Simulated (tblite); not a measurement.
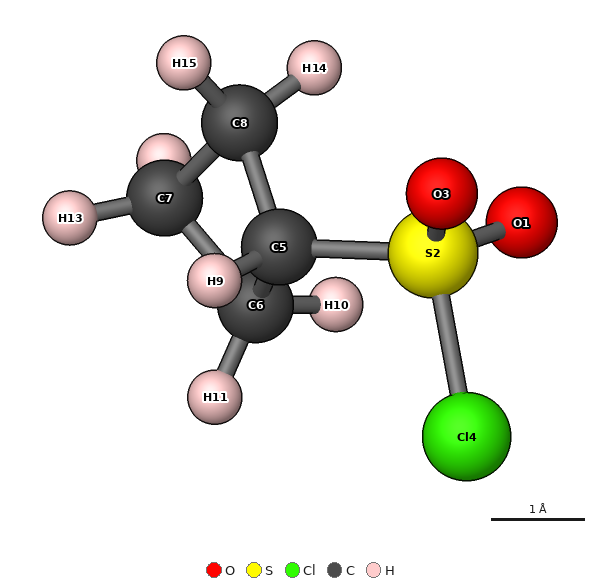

Fig. 1: The input geometry (ball-and-stick view, seen at an oblique angle; atoms are numbered from 1 in the order of the input).

## Geometry relaxation of C4H7ClO2S (part 1 of 2)

- system: C4H7ClO2S
- method: GFN2-xTB geometry optimisation, gas phase (tblite 0.8.0)

### The input
```
{"job": {"kind": "relax", "xc": "GFN2-xTB", "basis": "xTB"}, "charge": 0, "multiplicity": 1}
O      2.027000    -0.891700     1.254700
S      1.942600    -0.363100    -0.105300
O      2.521900    -1.105500    -1.207400
Cl     3.046300     1.369700    -0.034600
C      0.286200     0.141500    -0.485600
C     -0.474800     0.923700     0.603500
C     -1.734500     0.158300     0.169400
C     -0.789500    -0.946300    -0.345700
H      0.262200     0.642000    -1.467600
H     -0.162800     0.705100     1.638400
H     -0.514100     2.006700     0.470700
H     -2.417300    -0.140600     0.979900
H     -2.313600     0.658000    -0.605000
H     -0.572400    -1.726500     0.391200
H     -1.111500    -1.423400    -1.278400
```

The first line tells a small driver script what to run in tblite; the rest is the geometry in Å.

Machine: 1 CPU thread, shared host.

Launch command:
```bash
OMP_NUM_THREADS=1 python <driver script> task.json out
```

### The program's output
```
step      E/eV     max force
  0    -763.24615    1.978
  1    -763.34485    0.845
  2    -763.37025    0.468
  3    -763.40047    0.579
  4    -763.40818    0.394
  5    -763.41486    0.303
  6    -763.42379    0.228
  7    -763.43121    0.264
  8    -763.43954    0.262
  9    -763.44553    0.201
 10    -763.45009    0.163
 11    -763.45308    0.149
 12    -763.45532    0.114
 13    -763.45719    0.130
 14    -763.45933    0.143
 15    -763.46214    0.174
 16    -763.46565    0.162
 17    -763.46969    0.180
 18    -763.47440    0.255
 19    -763.47993    0.271
 20    -763.48592    0.214
 21    -763.49168    0.163
 22    -763.49666    0.153
 23    -763.50108    0.183
 24    -763.50552    0.191
 25    -763.50922    0.142
 26    -763.51154    0.120
 27    -763.51311    0.108
 28    -763.51499    0.144
 29    -763.51757    0.153
 30    -763.51999    0.115
 31    -763.52154    0.094
 32    -763.52264    0.093
 33    -763.52396    0.123
 34    -763.52550    0.120
 35    -763.52709    0.113
 36    -763.52854    0.101
 37    -763.53033    0.127
 38    -763.53191    0.127
 39    -763.53512    0.149
 40    -763.53831    0.162
 41    -763.53954    0.271
 42    -763.54237    0.144
 43    -763.54412    0.089
 44    -763.54616    0.146
 45    -763.54721    0.097
 46    -763.54888    0.106
 47    -763.55059    0.088
 48    -763.55186    0.129
 49    -763.55346    0.101
 50    -763.55514    0.131
 51    -763.55851    0.203
 52    -763.56099    0.166
 53    -763.56306    0.276
 54    -763.56693    0.173
 55    -763.56923    0.132
 56    -763.57231    0.158
 57    -763.57384    0.109
 58    -763.57511    0.086
 59    -763.57637    0.068
 60    -763.57685    0.065
 61    -763.57741    0.055
 62    -763.57768    0.032
 63    -763.57780    0.036
 64    -763.57793    0.027
 65    -763.57801    0.020
 66    -763.57807    0.019
 67    -763.57811    0.017
 68    -763.57815    0.016
 69    -763.57818    0.015
 70    -763.57821    0.015
 71    -763.57823    0.015
 72    -763.57826    0.015
 73    -763.57830    0.015
 74    -763.57836    0.018
 75    -763.57845    0.021
 76    -763.57856    0.026
 77    -763.57866    0.023
 78    -763.57876    0.024
 79    -763.57885    0.021
 80    -763.57896    0.019
 81    -763.57906    0.023
 82    -763.57913    0.022
 83    -763.57919    0.021
 84    -763.57924    0.014
 85    -763.57927    0.014
 86    -763.57930    0.014
 87    -763.57932    0.013
 88    -763.57933    0.009
```

### Trajectory as extended XYZ (Å, eV, eV/Å), 15 of the 89 frames kept, from step=0 to step=88
```
15
Properties=species:S:1:pos:R:3:forces:R:3 step=0 energy=-763.24615
O     2.0270   -0.8917    1.2547   -0.2590   0.4410  -1.7790
S     1.9426   -0.3631   -0.1053    1.3650  -1.1210   0.8900
O     2.5219   -1.1055   -1.2074   -0.6450   0.4280   1.0330
Cl    3.0463    1.3697   -0.0346   -0.3150   0.0120  -0.0510
C     0.2862    0.1415   -0.4856   -0.8610   0.3630   0.3540
C    -0.4748    0.9237    0.6035    0.1120   0.5880  -0.3020
C    -1.7345    0.1583    0.1694   -0.1040  -0.6120   1.0910
C    -0.7895   -0.9463   -0.3457   -0.4110  -0.0500  -0.8940
H     0.2622    0.6420   -1.4676    0.2480  -0.3080   0.4910
H    -0.1628    0.7051    1.6384    0.0030  -0.1340  -0.6270
H    -0.5141    2.0067    0.4707    0.1200  -0.0370   0.0630
H    -2.4173   -0.1406    0.9799    0.2060   0.1210  -0.2850
H    -2.3136    0.6580   -0.6050    0.2210  -0.0760  -0.0240
H    -0.5724   -1.7265    0.3912    0.1160   0.4220  -0.0930
H    -1.1115   -1.4234   -1.2784    0.2040  -0.0370   0.1310
15
Properties=species:S:1:pos:R:3:forces:R:3 step=6 energy=-763.42379
O     2.0177   -0.9161    1.2270   -0.0500  -0.0900   0.1870
S     1.9452   -0.3752   -0.0884    0.0140   0.1570   0.1160
O     2.4927   -1.1202   -1.1712    0.0000  -0.1440  -0.1510
Cl    3.0034    1.3903   -0.0402   -0.2200  -0.0590  -0.0030
C     0.2663    0.1492   -0.4695   -0.1570   0.1350  -0.0350
C    -0.4871    0.9503    0.5855    0.1440  -0.0450   0.0200
C    -1.7408    0.1421    0.2061    0.0610  -0.0230  -0.0400
C    -0.8052   -0.9352   -0.3764   -0.0020   0.0060   0.0550
H     0.3082    0.6248   -1.4396    0.1470   0.0550  -0.1250
H    -0.1398    0.6887    1.5847    0.0550   0.0490  -0.0500
H    -0.5068    2.0341    0.4709   -0.0370  -0.1110   0.0020
H    -2.4212   -0.1502    1.0024    0.0900  -0.0030  -0.0190
H    -2.2899    0.6395   -0.5881   -0.1420   0.0130   0.0180
H    -0.5480   -1.6799    0.3738    0.0750  -0.0180  -0.0220
H    -1.0991   -1.4342   -1.2991    0.0220   0.0770   0.0500
15
Properties=species:S:1:pos:R:3:forces:R:3 step=13 energy=-763.45719
O     1.9858   -0.9371    1.2495   -0.0730   0.0250   0.0590
S     1.9168   -0.3940   -0.0675    0.0020  -0.0300   0.0260
O     2.4594   -1.1477   -1.1493    0.0820  -0.0590  -0.0400
Cl    2.9007    1.3909   -0.0352    0.0500   0.0420   0.0410
C     0.2700    0.1658   -0.4924   -0.0620   0.0140  -0.0230
C    -0.4757    0.9554    0.5699    0.0370   0.0370   0.0090
C    -1.7300    0.1404    0.2137   -0.0100  -0.0300   0.0290
C    -0.7936   -0.9196   -0.3885   -0.0210  -0.0300  -0.0380
H     0.3815    0.6353   -1.4626   -0.0390   0.0130  -0.0270
H    -0.0944    0.6960    1.5559    0.0070   0.0200   0.0160
H    -0.5190    2.0347    0.4682    0.0070   0.0680  -0.0530
H    -2.3847   -0.1634    1.0226    0.0340  -0.0600   0.1100
H    -2.3251    0.6295   -0.5542    0.0090   0.0230  -0.0080
H    -0.5003   -1.6617    0.3522    0.0110  -0.0220  -0.0320
H    -1.0959   -1.4168   -1.3042   -0.0360  -0.0130  -0.0700
15
Properties=species:S:1:pos:R:3:forces:R:3 step=19 energy=-763.47993
O     1.8814   -0.9164    1.2803    0.0360  -0.0380  -0.1560
S     1.8970   -0.4122   -0.0571   -0.1500   0.0140   0.0600
O     2.4950   -1.1950   -1.0947   -0.0540   0.1510   0.2180
Cl    2.8565    1.3862    0.0172    0.1260  -0.0040  -0.0170
C     0.2617    0.1742   -0.5352    0.1390  -0.0550  -0.0180
C    -0.4572    0.9701    0.5458   -0.0230  -0.0510  -0.0740
C    -1.7103    0.1262    0.2458   -0.0120  -0.0240   0.0200
C    -0.7994   -0.9149   -0.4279    0.0850   0.0490   0.0000
H     0.3866    0.6541   -1.4998   -0.0280  -0.0270   0.0140
H    -0.0541    0.7476    1.5331    0.0840  -0.0120  -0.0840
H    -0.5240    2.0494    0.4190   -0.0020  -0.0690  -0.0500
H    -2.2885   -0.2135    1.0991   -0.0560   0.0260  -0.0110
H    -2.3518    0.6218   -0.4804   -0.0740  -0.0580   0.0850
H    -0.4620   -1.6733    0.2789   -0.0660  -0.0140  -0.0500
H    -1.1352   -1.3962   -1.3460   -0.0050   0.1110   0.0630
15
Properties=species:S:1:pos:R:3:forces:R:3 step=25 energy=-763.50922
O     1.7355   -0.9085    1.3149    0.0260   0.0250   0.0940
S     1.8553   -0.4075   -0.0147    0.1070   0.0510   0.0160
O     2.5371   -1.2096   -0.9750    0.0060  -0.0280  -0.1390
Cl    2.8573    1.3707    0.0888    0.0150  -0.0390   0.0490
C     0.2639    0.1822   -0.5943   -0.0730   0.0170   0.0140
C    -0.4352    0.9821    0.4926   -0.0620   0.0170   0.0130
C    -1.6802    0.0952    0.2990   -0.0160   0.0600   0.0180
C    -0.7995   -0.9013   -0.4770   -0.1150   0.0010   0.0550
H     0.3886    0.6634   -1.5555    0.1120  -0.0520  -0.0500
H     0.0433    0.8117    1.4560   -0.0100   0.0330  -0.0290
H    -0.5399    2.0503    0.3189   -0.0500  -0.0060   0.0220
H    -2.1689   -0.2731    1.1973    0.0780  -0.0160   0.0000
H    -2.4239    0.5755   -0.3339    0.0060  -0.0440  -0.0230
H    -0.4384   -1.7068    0.1591   -0.0290  -0.0510  -0.0110
H    -1.1995   -1.3165   -1.3982    0.0060   0.0310  -0.0290
15
Properties=species:S:1:pos:R:3:forces:R:3 step=31 energy=-763.52154
O     1.7166   -0.8920    1.3348    0.0460  -0.0720  -0.0060
S     1.8523   -0.4027    0.0010   -0.0070  -0.0290   0.0200
O     2.5365   -1.2032   -0.9623   -0.0420  -0.0160   0.0150
Cl    2.8780    1.3526    0.1369    0.0010   0.0490  -0.0070
C     0.2609    0.1819   -0.6059    0.0140   0.0120   0.0050
C    -0.4414    0.9956    0.4682   -0.0080   0.0180   0.0060
C    -1.6772    0.0895    0.3210    0.0390  -0.0460  -0.0260
C    -0.8137   -0.8952   -0.4880    0.0430  -0.0140  -0.0390
H     0.4357    0.6286   -1.5770   -0.0100   0.0050  -0.0030
H     0.0700    0.8493    1.4177   -0.0650   0.0390   0.0550
H    -0.5737    2.0589    0.2906   -0.0140   0.0230  -0.0560
H    -2.1066   -0.2959    1.2421    0.0090   0.0320  -0.0290
H    -2.4584    0.5424   -0.2880    0.0290  -0.0090   0.0780
H    -0.4571   -1.7331    0.1086   -0.0120   0.0000  -0.0030
H    -1.2265   -1.2688   -1.4217   -0.0230   0.0070  -0.0090
15
Properties=species:S:1:pos:R:3:forces:R:3 step=38 energy=-763.53191
O     1.6546   -0.9106    1.3697    0.0160   0.0200  -0.0920
S     1.8330   -0.4156    0.0416   -0.0880  -0.0870  -0.0280
O     2.5301   -1.2296   -0.9025    0.0000   0.0640   0.0480
Cl    2.8630    1.3423    0.2152   -0.0130  -0.0470  -0.0270
C     0.2679    0.1877   -0.6349    0.0320  -0.0390   0.0560
C    -0.4392    1.0237    0.4212   -0.0070   0.0050   0.0060
C    -1.6402    0.0661    0.3625   -0.0490  -0.0650  -0.0210
C    -0.8197   -0.8823   -0.5311    0.0710   0.0000  -0.0200
H     0.4905    0.6077   -1.6117   -0.0230   0.0110   0.1220
H     0.0862    0.9611    1.3725    0.0260   0.0470  -0.0120
H    -0.6278    2.0676    0.1864   -0.0060   0.0060  -0.0650
H    -1.9577   -0.3440    1.3166    0.0140  -0.0150   0.0050
H    -2.5039    0.4881   -0.1461    0.0140   0.0030  -0.0130
H    -0.4585   -1.7696   -0.0109   -0.0310   0.0500  -0.0170
H    -1.2827   -1.1844   -1.4704    0.0440   0.0470   0.0580
15
Properties=species:S:1:pos:R:3:forces:R:3 step=44 energy=-763.54616
O     1.5811   -0.9551    1.4097   -0.0460   0.0330  -0.0450
S     1.7991   -0.4463    0.0943   -0.0030  -0.0420   0.0110
O     2.5231   -1.2504   -0.8365   -0.0140   0.0030   0.0070
Cl    2.8401    1.2978    0.3081    0.0150  -0.0080   0.0060
C     0.2802    0.1898   -0.6399    0.0150  -0.0300  -0.0290
C    -0.4532    1.0646    0.3625    0.0150  -0.0030   0.0030
C    -1.5930    0.0280    0.4212    0.0050   0.0160   0.0440
C    -0.8247   -0.8591   -0.5787   -0.0380  -0.0100   0.0170
H     0.5672    0.5885   -1.6055    0.0170   0.0450  -0.0010
H     0.0958    1.1648    1.2986   -0.0260   0.0260  -0.0530
H    -0.7182    2.0554   -0.0045   -0.0470  -0.0640   0.0460
H    -1.7339   -0.4190    1.4037   -0.0030   0.0230  -0.0810
H    -2.5515    0.3968    0.0528    0.1230  -0.0730   0.0270
H    -0.4804   -1.8148   -0.1830   -0.0400   0.0740   0.0230
H    -1.3360   -1.0332   -1.5247    0.0290   0.0090   0.0270
```

Cost: the GFN2-xTB geometry optimisation behind this (15 atoms in its input) needed 1.1 s on one thread of Arm Neoverse N1, with a peak memory of 0.18 GiB. The machine was shared with other jobs.
